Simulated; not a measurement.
# MoS2: Wannier-function calculation

System: MoS2 (R3m, 3 atoms in the cell).
Method: maximally localised Wannier functions of r2SCAN bands, plane waves, PAW, no spin polarisation.

The structure was built on a prototype by a generator. The geometry comes from this level: r2scan-rvv10. It belongs to a series of runs on one base structure; here: anion s p.

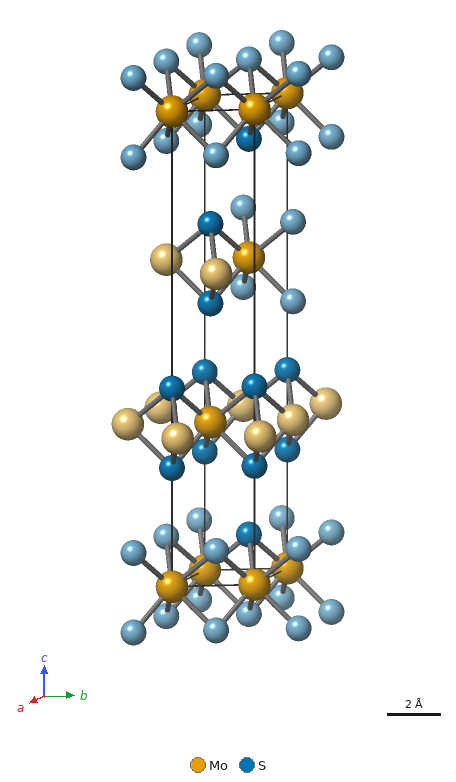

**Figure 1.** The input geometry (ball-and-stick view of the cell 3 times as large as that of the calculation, set on its symmetry axes, seen slightly off an axis; neighbours outside the cell are drawn fainter). An atom can appear more than once, as a periodic image.

### The input
```yaml
crystal:
  lattice:
    - [1.5875907347, 0.916595938, 6.1939395993]
    - [-1.5875907347, 0.916595938, 6.1939395993]
    - [0.0, -1.833191876, 6.1939395993]
  atoms:
    - { symbol: Mo, position: [-1.46007e-05, -1.46007e-05, -1.46007e-05] }
    - { symbol: S, position: [0.4170015121, 0.4170015121, 0.4170015121] }
    - { symbol: S, position: [0.2496797553, 0.2496797553, 0.2496797553] }
kpoints:
  mp_grid: { grid: [8, 8, 8] }
  band_path:
    path:
      - [[0.0, 0.0, 0.0], [-0.5, -0.5, -0.5], [-0.5, -0.1812659207009, -0.8187340792991]]
      - [[-0.1812659207009, 0.1812659207009, -0.5], [-8.394631067967e-17, -4.860681421896e-17, -0.5], [0.0, 0.0, 0.0], [-9.20871448626e-17, 0.3406329603504, -0.3406329603504]]
      - [[-0.3406329603504, -9.721362843792e-17, -0.6593670396496], [-0.5, 2.818804111987e-17, -0.5], [0.0, 0.0, 0.0]]
    npoints: 10
hamiltonian:
  xc: r2scan
scf:
  occupations: { method: fixed }
  n_extra_bands: 6
output:
  forces: false
  stress: false
  eigenvalues: true
  wannier:
    kmesh: [6, 6, 6]
    projections: [{ species: S, l: s, shell: 3 }, { species: S, l: p, shell: 3 }]
    minimise: true
    write_hr: true
    conv_tol: 1.0e-08
    max_iter: 3000
  write_density: true
  write_potential: true
  elf: true
  volumetric_format: npy
```

### File wannier.win
```
! dft wannier90 interface
! projections by site (counted from 0) and shell: 1 3S, 2 3S, 1 3P, 2 3P
! states of the run's bands (counted from 1): 5-6, combinations of 7-17
! their least projectability: 0.7763
num_bands = 8
num_wann  = 8
num_iter  = 2000
conv_tol = 1e-8
conv_window = 5
guiding_centres = true
write_hr = true

begin unit_cell_cart
Ang
       1.5875907346636269       0.9165959380210001             6.1939395993
      -1.5875907346636269       0.9165959380210001             6.1939395993
                      0.0      -1.8331918760420003             6.1939395993
end unit_cell_cart

begin atoms_frac
Mo               -1.46007e-5              -1.46007e-5              -1.46007e-5
S               0.4170015121             0.4170015121             0.4170015121
S               0.2496797553             0.2496797553             0.2496797553
end atoms_frac

mp_grid = 6 6 6
```

Hardware: 4 threads of Arm Neoverse V1, 24 GiB of memory available, shared host.

Run as:
```bash
dft run input.yaml --threads 4 --pin off --max-ram 3686MiB --backend cpu --events-out ev --progress --plain --runs-dir out
```

### What the program printed
```
basis.fft_grid_basis auto: the FFT boxes are laid along the combinations [[1, -1, 0], [0, 1, 0], [0, -1, 1]] of the cell's own vectors, 3.175, 6.460 and 3.175 Å long. The dense box has 24×48×24 points. Along the cell's own vectors, as sized, it would have 48×48×48, 4.00 times as many. Of the 6 symmetry operations that the crystal satisfies within crystal.symmetry.tolerance (time reversal apart; of a slab, those that keep its plane) the dense box along the cell's own vectors carries 6, and the one as laid loses 4 of those. basis.fft_grid_basis: typed keeps the cell's own vectors: state it where this run's energies or levels are differenced outside the engine with another run's, or held beside a run that keeps those vectors. Those combinations have planes normal to reciprocal vector 3, as the cell's own vectors have. Each planar average written beside output.write_density, output.write_potential has a row for each plane of the box: 24. The volumetric files lie along those combinations, not along the cell's own vectors: a cube or XSF file states them, and fields.json those of NumPy files.
scf.n_extra_bands = 6 over 13 filled bands (N_el = 26.0): the run solves 19 bands
Engine: dft, aarch64-unknown-linux-gnu
Pseudopotentials: kind: paw
Pseudopotential: Mo, paw, valence charge 14, recommended cutoff 500 eV (meta_gga), Mo.paw
Pseudopotential: S, paw, valence charge 6, recommended cutoff 500 eV (meta_gga), S.paw
Functional definition: r2SCAN
  parameter k0 = 0.174
  parameter k1 = 0.065
  parameter a1 = 4.9479
  exchange = r2scan_x(k0 = k0, k1 = k1, a1 = a1)
  correlation = r2scan_c
Crystal: 3 atoms, lattice volume = 54.080 Å³
Basis set: ecut = 500 eV, 1379 PW (Γ), FFT grids on a1−a2, a2, −a2+a3, exchange–correlation on 96×192×96 points (64 copies of the dense FFT grid, shifted against one another)
Bands: 19, of which v1, the nominal top of the filled ones, is band 13 counted from 1 (12 counted from 0)
Symmetry: 6 space group operations
Space group: R3m (ITA 160), of the structure as read, at distance tolerance 3.8e-5 Å
k-points: 65 of 512 (time reversal used)
Non-local potential: Mo, projectors of the file, l = 0: 3, l = 1: 2, l = 2: 2, l = 3: 1
Non-local potential: S, projectors of the file, l = 0: 2, l = 1: 2, l = 2: 2
PAW form: soft (Blöchl's): semilocal exchange-correlation on the pseudo side does not see the compensation charge
PAW frozen core: Mo, regenerated for the run's functional (the file was generated under x = pbe(κ = 0.804, μ = 0.2195149727645171), c = pbe(β = 0.06672455060314922))
PAW frozen core: S, regenerated for the run's functional (the file was generated under x = pbe(κ = 0.804, μ = 0.2195149727645171), c = pbe(β = 0.06672455060314922))
PAW one-centre angular grid: Mo, 590 points (default); XC on 160 Gauss nodes
PAW one-centre angular grid: S, 302 points (default); XC on 160 Gauss nodes
Initial density: superposition of atomic densities (neutral atoms: chi_scale 0, normalization atom), corrected by the library's trained network
Initial wavefunctions: pseudopotential atomic-orbital guess
Functional: x = r2scan, c = r2scan; τ floored in thin density (d = 2e-4 eV/Å³)
SCF iter   1: F=—  HF=-6782.103814 eV  |F-HF|=—  |Δ(HF+E_count)|=         —  Δρ=1.03e-2  dr2=7.64e-2  dr2_τ=5.09e-2  ethr=1.77e-3  ⟨swp⟩=5.0  Hψ=5547  notcnv=0  defer=230
preconditioner: auto → none  [insulator: Δε(μ)=1.137 eV  Ē_g=10.373 eV  n_scr=16 (ndim 8)  ℏωp=21.4 eV  f_vac=0.018  ε∞_Penn≈5.3]
SCF iter   2: F=—  HF=-6782.186171 eV  |F-HF|=—  |Δ(HF+E_count)|=   8.24e-2  Δρ=1.35e-2  dr2=2.90e-1  dr2_τ=1.84e-2  ethr=2.94e-4  ⟨swp⟩=3.2  Hψ=2688  notcnv=0  defer=257  recentre
SCF iter   3: F=—  HF=-6782.144358 eV  |F-HF|=—  |Δ(HF+E_count)|=   4.18e-2  Δρ=5.85e-3  dr2=1.16e-2  dr2_τ=4.50e-4  ethr=2.94e-4  ⟨swp⟩=2.2  Hψ=1714  notcnv=0  defer=255
SCF iter   4: F=—  HF=-6782.147597 eV  |F-HF|=—  |Δ(HF+E_count)|=   3.24e-3  Δρ=1.27e-3  dr2=3.40e-4  dr2_τ=6.03e-5  ethr=4.47e-5  ⟨swp⟩=2.5  Hψ=2160  notcnv=0  defer=260
SCF iter   5: F=—  HF=-6782.147907 eV  |F-HF|=—  |Δ(HF+E_count)|=   3.10e-4  Δρ=2.47e-4  dr2=4.28e-5  dr2_τ=4.64e-6  ethr=1.31e-6  ⟨swp⟩=2.2  Hψ=1859  notcnv=0  defer=260
SCF iter   6: F=—  HF=-6782.147916 eV  |F-HF|=—  |Δ(HF+E_count)|=   8.44e-6  Δρ=1.50e-4  dr2=2.09e-5  dr2_τ=1.20e-6  ethr=1.65e-7  ⟨swp⟩=2.0  Hψ=1641  notcnv=0  defer=179
SCF iter   7: F=—  HF=-6782.147915 eV  |F-HF|=—  |Δ(HF+E_count)|=   3.60e-7  Δρ=8.34e-5  dr2=2.93e-6  dr2_τ=1.32e-7  ethr=8.05e-8  ⟨swp⟩=1.7  Hψ=1285  notcnv=0  defer=178
SCF iter   8: F=—  HF=-6782.147917 eV  |F-HF|=—  |Δ(HF+E_count)|=   1.78e-6  Δρ=2.23e-5  dr2=1.49e-7  dr2_τ=1.20e-8  ethr=1.13e-8  ⟨swp⟩=2.1  Hψ=1612  notcnv=0  defer=180
SCF iter   9: F=-6782.147917 eV  HF=-6782.147917 eV  |F-HF|=4.23e-9  |Δ(HF+E_count)|=   1.82e-7  Δρ=3.90e-6  dr2=5.48e-9  dr2_τ=6.66e-10  ethr=3.85e-10  ⟨swp⟩=8.4  Hψ=5288  notcnv=0
SCF 1 converged in 9 iterations: F = -6782.147917 eV  dr2 = 5.48e-9
  greatest PAW one-centre occupation: 0.996 electrons in one spin orbital (limit 2), on the Mo atom at site 0 (counted from 0), in its partial waves of l = 0
NSCF: frozen V_eff on 73 k-points
NSCF: frozen V_eff on 34 k-points
the Wannier pass solved 34 of the 216 points of its mesh, and has the states at the others by symmetry: states obtained by the crystal's operations at points that were solved too leave a residual of 3.52e-13 eV (read by the count's bands and the next), within 5.56e-6 eV
NSCF: frozen V_eff on 34 k-points
the Wannier pass solved 34 of the 216 points of its mesh, and has the states at the others by symmetry: states obtained by the crystal's operations at points that were solved too leave a residual of 2.91e-13 eV (read by the count's bands and the next), within 5.56e-6 eV
SCF converged after 9 iterations
Free energy (F): -6782.147917 eV
Harris-Foulkes:  -6782.147917 eV  (|F-HF|=4.23e-9)
Internal energy: -6782.147917 eV  (E = F + TS)
E sigma→0 (E₀):  -6782.147917 eV
Fermi energy:    10.677706 eV
--- Per-component energies (eV) ---
  E_band       = -179.557752
  E_kinetic    = 654.864213
  E_local      = -1994.546464  (includes V_loc(G=0)·N_el)
  E_nonlocal   = 198.481182
  E_hartree    = 768.067169
  E_xc         = -362.691940
  E_vxc        = -446.070177  (∫ρ·V_xc dr)
  E_paw        = -4435.838458  (= ΣΔE_a)
  E_vpaw       = -154.150262  (= ΣTr[D̂ρ^β])
  E_aug_tail   = 0.000009  (compensation charges beyond the density's cutoff)
  E_vtau       = 25.729570  (kinetic-family band-sum trace: ∫τ·v_τ [+ j·A + Jᵃ·Aᵃ] dr)
  E_ewald      = -1610.042890
  E_core_change = -0.440737  (= ΣΔE_core)
  E_smearing   = -0.000000  (= −TS)
  E_closure    = 0.000000  (closes the sum)
  Σ components = -6782.147917   (vs F -6782.147917, Δ=0.00e0)
--- Band table (eV; the first three rows and the last of 65) ---
  k-point 0: bands = ["-52.8778", "-26.2813", "-26.0605", "-26.0605", "-5.0173", "-3.2899", "3.5350", "7.1480", "7.1480", "8.2818", "8.2818", "9.3132", "9.5213", "12.8423", "12.8423", "13.2091", "13.2091", "16.6827", "19.4167"]
  k-point 1: bands = ["-52.8716", "-26.2689", "-26.1217", "-26.0744", "-4.7733", "-3.2147", "3.8131", "6.6655", "7.3964", "7.5270", "7.9227", "9.3681", "9.6149", "12.5528", "12.8185", "12.9603", "13.2257", "17.6934", "19.6954"]
  k-point 2: bands = ["-52.8566", "-26.2672", "-26.2389", "-26.1076", "-4.1270", "-3.0166", "4.3172", "5.8456", "6.3940", "7.2440", "8.0229", "8.9380", "9.1411", "12.0283", "12.5405", "13.4419", "13.8513", "18.5450", "19.3578"]
  k-point 64: bands = ["-52.8778", "-26.2814", "-26.0605", "-26.0605", "-4.7723", "-3.6993", "4.5364", "7.0771", "7.1326", "7.1326", "8.3110", "8.3110", "10.6777", "12.9341", "12.9341", "13.0799", "13.0799", "16.7623", "19.8764"]
Wannier search: line search 1 of at most 3000: gauge-dependent spread (as the search counts it) 3.8846923 Å², largest recent change 5.2e-1 Å² and fall left 1.6e-2 Å² against conv_tol 1.0e-8 Å², 0 stops escaped
```

### File rho_z.tsv
```
# z_ang	rho[e/angstrom^3]
# format = dft-planar-average/11
# lattice	1.587590735	0.916595938	6.193939599
# lattice	-1.587590735	0.916595938	6.193939599
# lattice	0.000000000	-1.833191876	6.193939599
# sites	3
# site	42	0.000000000	0.000000000	-0.000271308
# site	16	0.000000000	0.000000000	7.748646536
# site	16	0.000000000	0.000000000	4.639503970
0.000000	7.173511e-1
0.269147	7.435508e-1
0.538294	7.438175e-1
0.807441	7.149019e-1
1.076588	6.616471e-1
1.345735	5.973530e-1
1.614882	5.368411e-1
1.884029	4.890034e-1
2.153175	4.544796e-1
2.422322	4.280245e-1
2.691469	4.038515e-1
2.960616	3.794658e-1
3.229763	3.542734e-1
3.498910	3.279352e-1
3.768057	3.012372e-1
4.037204	2.768352e-1
4.306351	2.609369e-1
4.575498	2.637089e-1
4.844645	2.942157e-1
5.113792	3.541597e-1
5.382939	4.356466e-1
5.652086	5.240309e-1
5.921232	6.049594e-1
6.190379	6.702879e-1
```

### File v_z.tsv
```
# z_ang	v_es[eV]	v_tot[eV]
# format = dft-planar-average/11
# xc	r2scan
# density_cutoff_ev	2000
# datasets	Mo=:simpson_from_first_knot:soft:shift=0	S=:simpson_from_first_knot:soft:shift=0
# lattice	1.587590735	0.916595938	6.193939599
# lattice	-1.587590735	0.916595938	6.193939599
# lattice	0.000000000	-1.833191876	6.193939599
# sites	3
# site	42	0.000000000	0.000000000	-0.000271308
# site	16	0.000000000	0.000000000	7.748646536
# site	16	0.000000000	0.000000000	4.639503970
0.000000	2.285766e0	-9.693682e0
0.269147	1.448973e0	-1.104449e1
0.538294	9.244559e-1	-1.197214e1
0.807441	7.153499e-1	-1.245065e1
1.076588	7.390208e-1	-1.257227e1
1.345735	9.477584e-1	-1.235746e1
1.614882	1.352713e0	-1.180658e1
1.884029	1.948344e0	-1.096592e1
2.153175	2.673022e0	-9.972534e0
2.422322	3.487498e0	-8.914685e0
2.691469	4.424596e0	-7.720120e0
2.960616	5.505591e0	-6.299776e0
3.229763	6.641400e0	-4.705108e0
3.498910	7.698946e0	-3.165538e0
3.768057	8.607996e0	-1.835809e0
4.037204	9.326731e0	-7.027341e-1
4.306351	9.731634e0	5.330283e-2
4.575498	9.651783e0	1.776487e-1
4.844645	9.042900e0	-3.786127e-1
5.113792	8.039607e0	-1.574911e0
5.382939	6.847081e0	-3.162838e0
5.652086	5.617010e0	-4.824537e0
5.921232	4.435745e0	-6.478784e0
6.190379	3.316381e0	-8.124497e0
```

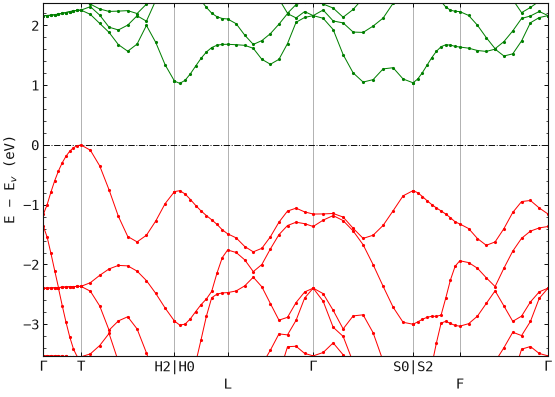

**Figure 2.** Band structure along Γ–T–H2|H0–L–Γ–S0|S2–F–Γ, with energies from the valence-band top. There is a gap of 1.03 eV on this path, indirect, from T to between H0 and L.

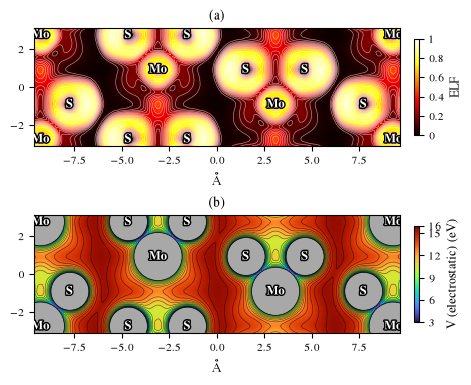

**Figure 3.** (a) electron localisation function; (b) electrostatic potential energy of an electron on the (110) plane of the conventional cell. Grey discs, where drawn, cover atomic cores. Mo–S (2.40 Å): the ELF is about 0.45 at the midpoint. The strong features right at Mo lie inside the PAW spheres (semicore, d or f shells) and say nothing about bonding. Outside the cores the potential energy rises away from the atoms and is highest about 2.3 Å from the nearest atoms; outside the discs it spans about 12 eV, and its zero is arbitrary. Core electrons are frozen (PAW), so the fields are smoothed inside the atomic spheres.

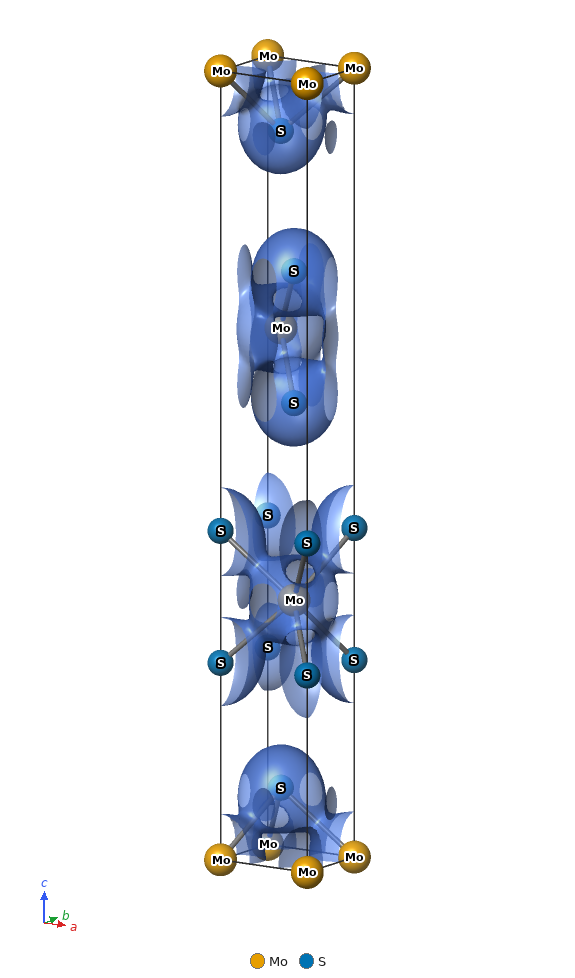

**Figure 4.** Isosurface of the valence electron density at 0.5 e/Å³ (blue), seen slightly off an axis. Sticks mark near contacts. The outline is the cell set on symmetry axes. At this value the density is joined into sheets; it holds about 70 % of the electrons treated as valence (semicore included). On the grid the lowest density along these lines, outside the cores, is 0.62 e/Å³ (Mo–S, 2.40 Å).

### Key numbers

- outcome: converged
- space group (tolerance 0.01 Å): R3m (160)
- electrons treated: 26
- free energy: −6782.1479 eV
- total spread of the Wannier functions: 13.111 Å²
- Fermi energy: 10.678 eV
- gap on the k-point mesh: 1.15 eV
- wall time: 11 s (CPU time 44 s)
- peak memory: 0.51 GiB
